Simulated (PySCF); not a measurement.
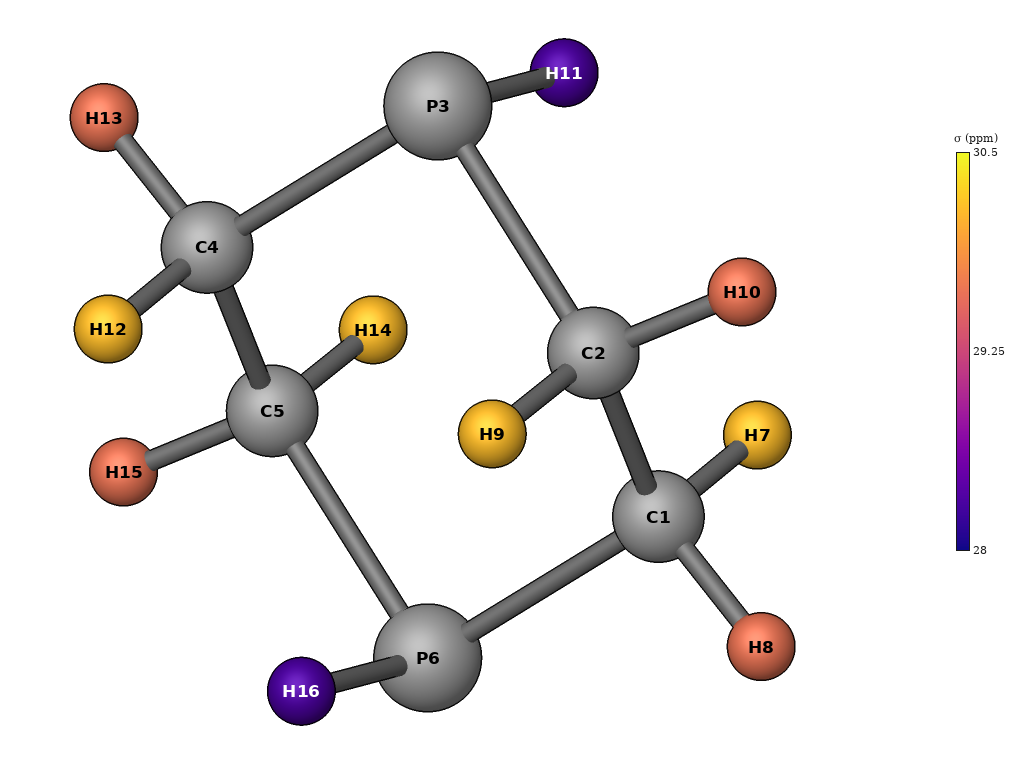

Atoms are coloured by their isotropic NMR shieldings (H only, the others grey). Computed geometry: GFN2-xTB optimisation. No frequency run is at hand to confirm it as a minimum. Method: GIAO PBE0/pcSseg-1 NMR shielding, non-relativistic, gas phase (PySCF 2.14.0).

### Which H atom is the most shielded (lowest chemical shift)?

H7, H9, H12, H14 (30.14 ppm).

### Which H atom is the least shielded (highest chemical shift)?

H11, H16 (28.31 to 28.32 ppm).

### How wide is the range of H shifts?

1.83 ppm.

Give the isotropic NMR shieldings of the H atoms atom by atom.

| atom | σ (ppm) |
| --- | --- |
| H7 | 30.14 |
| H8 | 29.63 |
| H9 | 30.14 |
| H10 | 29.63 |
| H11 | 28.31 |
| H12 | 30.14 |
| H13 | 29.63 |
| H14 | 30.14 |
| H15 | 29.63 |
| H16 | 28.32 |

The geometry is semi-empirical. Around P such bond lengths and angles can be off by a tenth of an ångström or more and by several degrees, and values that hang on the shape move with them.

Time and hardware: the PBE0/pcSseg-1 NMR shielding run behind this (16 atoms in its input) needed 24 s (wall time) on one thread (processor not recorded).
